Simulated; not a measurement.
# Atoms in ZrSi

ZrSi in the hexagonal space group P6₃/mmc, with a = 4.585 Å and c = 5.246 Å. The picture shows the structure after relaxing cell and atoms with PBEsol.

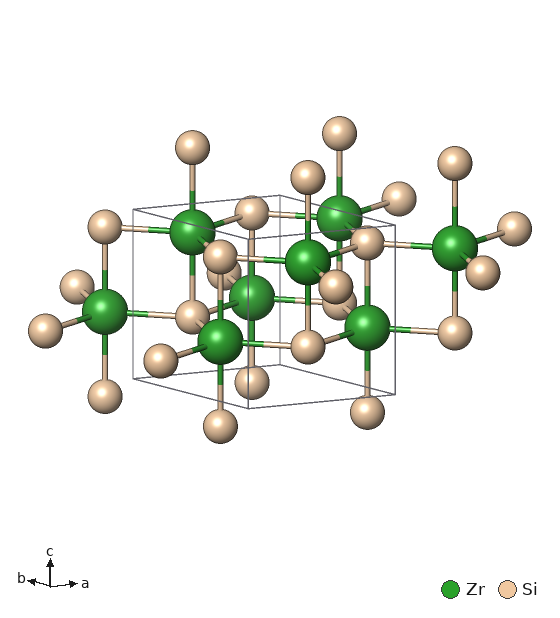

Thin lines mark the conventional cell. Atoms beyond the cell are drawn where they complete the neighbours of those inside.

Around each Zr lie five Si, at the corners of a trigonal bipyramid, 2.62–2.65 Å away. The ZrSi₅ trigonal bipyramids share edges and corners with one another. Each Si is bound to five Zr. Taken together, the bonds run through the whole crystal in three dimensions.

The conventional cell holds 2 formula units in 95.5 Å³, which makes a density of 4.15 g/cm³. The structure was constructed for the calculation and doesn't come from an experiment.

The run (cell relaxation, PBEsol, ZrSi, 4 atoms, k-mesh 12×12×6, cutoff 420 eV) took 9.4 s on 4 threads of AMD EPYC 9R14 (Zen 4), shared host.
